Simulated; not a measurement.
C$_{2}$H$_{3}$ClOSi: several calculations on one system

Part 1: Relaxation

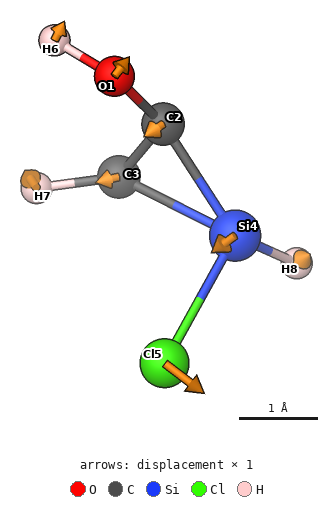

This is a relaxation of C$_{2}$H$_{3}$ClOSi. The starting structure is drawn; orange arrows show the displacements, at their true length. The two geometries are superimposed by the best rigid fit.

Style: ball-and-stick. Shown from a free direction.

The run was meant to prepare an end point of a later path (torsion) calculation, from a guessed geometry; whether the relaxed structure still is that end point isn't judged here.

Method: RKS PBE/6-31G*.

The input:
```yaml
crystal:
  periodic: [false, false, false]
  atoms:
    - { symbol: O, position_ang: [1.6579, 0.3867, 0.9064] }
    - { symbol: C, position_ang: [0.5079, 0.6135, 0.1267] }
    - { symbol: C, position_ang: [-0.76, 0.2802, 0.4014] }
    - { symbol: Si, position_ang: [-0.138, -0.0946, -1.3014] }
    - { symbol: Cl, position_ang: [-0.1918, -2.1462, -1.1912] }
    - { symbol: H, position_ang: [1.3589, 0.6434, 1.8147] }
    - { symbol: H, position_ang: [-1.0598, -0.2077, 1.3066] }
    - { symbol: H, position_ang: [-1.2829, 0.4677, -2.119] }
basis:
  gaussian: { orbitals: "6-31G*" }
hamiltonian:
  xc: pbe
relax:
  f_tol: 0.015
  max_steps: 40
output:
  orbitals: {}
```

Run as
```bash
dft run input.yaml --threads 1 --pin off --max-ram 2048MiB --backend cpu --events-out ev --progress --plain --runs-dir out
```

### Describe the change and its energy.

The energy falls by 41.2 kcal/mol in 8 accepted moves (9 points after the start). The largest force component goes from 3.5 to 0.0071 eV/Å. The line search rejected the trial step at point 5 of the run, counted from 0. The atom that moves furthest after the best rigid fit is Cl5 (0.66 Å). Largest moves by element: Cl 0.66 Å, H 0.49 Å, Si 0.43 Å, C 0.36 Å, O 0.35 Å. Near-neighbour distances that change, for instance: C2–Si4 1.720 → 1.814 Å, O1–C2 1.408 → 1.344 Å, C3–Si4 1.851 → 1.815 Å, Si4–Cl5 2.055 → 2.086 Å. Bond angles that change, for instance: C3–Si4–H8 99.6° → 125.1°, C3–Si4–Cl5 98.3° → 123.0°, O1–C2–Si4 134.5° → 152.8°. The run took 38 s on 1 thread of Arm Neoverse V1, on a shared host, peak memory 0.14 GiB.

Part 2: Relaxation

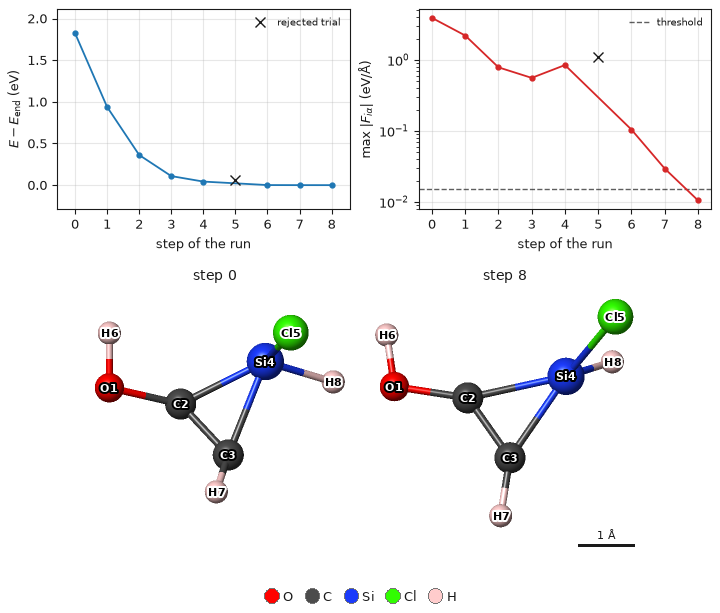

First and last geometry of a relaxation of C$_{2}$H$_{3}$ClOSi, with the history of the run. The picture is a ball-and-stick view, seen face on.

The run was meant to prepare an end point of a later path (torsion) calculation, from a guessed geometry; whether the relaxed structure still is that end point isn't judged here.

These are results of RKS PBE/6-31G*, not measurements.

Input
```yaml
crystal:
  periodic: [false, false, false]
  atoms:
    - { symbol: O, position_ang: [1.6579, 0.3867, 0.9064] }
    - { symbol: C, position_ang: [0.5079, 0.6135, 0.1267] }
    - { symbol: C, position_ang: [0.41995, 1.2142, -1.06726] }
    - { symbol: Si, position_ang: [-0.81407, 1.7097, 0.22059] }
    - { symbol: Cl, position_ang: [-0.19236, 3.6493, 0.49543] }
    - { symbol: H, position_ang: [1.3589, 0.6434, 1.8147] }
    - { symbol: H, position_ang: [1.26714, 1.59414, -1.60134] }
    - { symbol: H, position_ang: [-2.08496, 1.62383, -0.59972] }
basis:
  gaussian: { orbitals: "6-31G*" }
hamiltonian:
  xc: pbe
relax:
  f_tol: 0.015
  max_steps: 40
```

Launched with:
```bash
dft run input.yaml --threads 1 --pin off --max-ram 2048MiB --backend cpu --events-out ev --progress --plain --runs-dir out
```

**Read the history and describe the run.**

It converged. Over 7 accepted moves (8 points after the start) the energy falls by 1.825 eV. Largest force component: 3.9 eV/Å at the start, 0.011 eV/Å at the end. The line search rejected the trial step at point 5 of the run, counted from 0. The largest move after the best rigid fit is that of Cl5, 0.69 Å. Largest moves by element: Cl 0.69 Å, H 0.53 Å, Si 0.47 Å, C 0.43 Å, O 0.20 Å. Near-neighbour distances that change, for instance: C2–Si4 1.720 → 1.821 Å, O1–C2 1.408 → 1.348 Å, C3–Si4 1.851 → 1.810 Å, Si4–Cl5 2.055 → 2.089 Å. Among the angles between lasting bonds that change: C3–Si4–H8 99.6° → 125.4°, C3–Si4–Cl5 98.3° → 123.4°, O1–C2–Si4 134.5° → 158.6°. The run took 34 s on 1 thread of Arm Neoverse V1, on a shared host, peak memory 0.14 GiB.

| step | E − E(0), eV | largest force component, eV/Å | note |
| --- | --- | --- | --- |
| 0 | 0.0000 | 3.9146 |  |
| 1 | -0.8860 | 2.2092 |  |
| 2 | -1.4632 | 0.7872 |  |
| 3 | -1.7166 | 0.5592 |  |
| 4 | -1.7825 | 0.8475 |  |
| 5 | -1.7669 | 1.1033 | rejected |
| 6 | -1.8244 | 0.1045 |  |
| 7 | -1.8252 | 0.0295 |  |
| 8 | -1.8253 | 0.0105 |  |

Part 3: Path

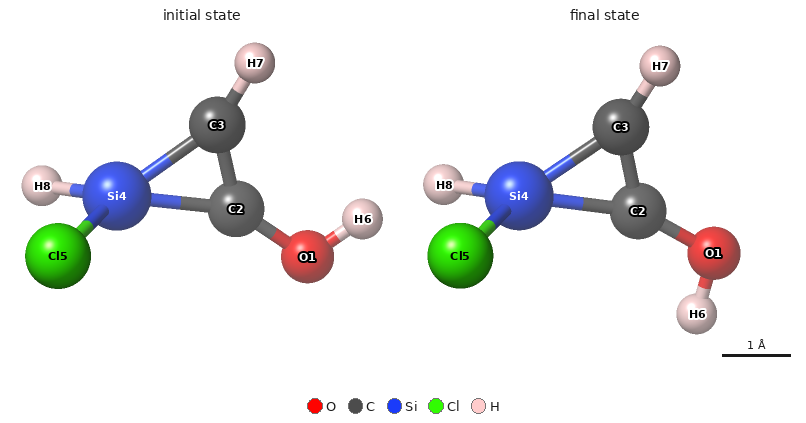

The two relaxed end points of a path for C$_{2}$H$_{3}$ClOSi. The picture is a ball-and-stick view, seen at a tilt.

The calculation used an electronic-structure code, RKS PBE/6-31G*.

Settings: 9 movable images; climbing image; force threshold 0.03 eV/Å; iteration limit 46.

Start:
```xyz
8

O     1.7065    0.7112    0.8361
C     0.5539    0.2936    0.2844
C    -0.7396    0.0599    0.6464
Si   -0.4393   -0.3292   -1.1003
Cl   -0.2873   -2.2814   -1.8189
H     1.5493    0.8723    1.7955
H    -1.3459    0.1242    1.5559
H    -0.9053    0.4925   -2.2548
```

End:
```xyz
8

O     1.3647    0.7130    1.3501
C     0.3835    0.2965    0.5244
C    -0.9411    0.0351    0.6927
Si   -0.4081   -0.2954   -1.0055
Cl   -0.1119   -2.2194   -1.7623
H     2.1860    0.7935    0.8228
H    -1.6626    0.0632    1.5134
H    -0.7182    0.5563   -2.1914
```

> What barrier does the band find between them, and by what path?

The energy climbs by 0.32 eV to image 5 and then falls by 0.36 eV, so the end point sits at −0.04 eV. The motion is a rotation about the O1–C2 bond by about 180°. No bond forms or breaks between the ends. Bond angles that change up to the highest image, for instance: O1–C2–C3 139.3° → 136.5°, O1–C2–Si4 152.8° → 154.9°. The band converged in 10 iterations. The largest component of the band force went from 66 to 0.0072 eV/Å. The climbing image converged on the top of the path. Its vibrational analysis gives one imaginary mode (515i cm⁻¹), as a transition state must have.

Energies of the converged images:

| image | path (Å) | E (eV) |
| --- | --- | --- |
| 0 | 0.00 | 0.000 |
| 1 | 0.21 | 0.018 |
| 2 | 0.42 | 0.081 |
| 3 | 0.63 | 0.183 |
| 4 | 0.84 | 0.281 |
| 5 | 1.05 | 0.321 |
| 6 | 1.28 | 0.277 |
| 7 | 1.50 | 0.174 |
| 8 | 1.73 | 0.062 |
| 9 | 1.95 | -0.017 |
| 10 | 2.18 | -0.041 |

The geometry at the top of the path:

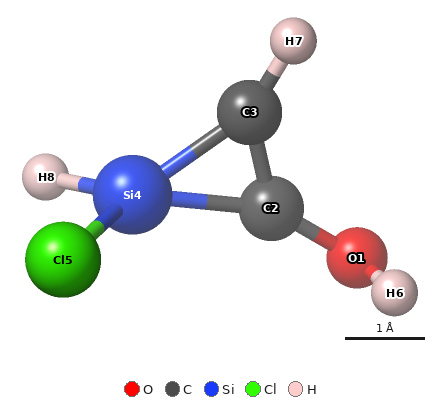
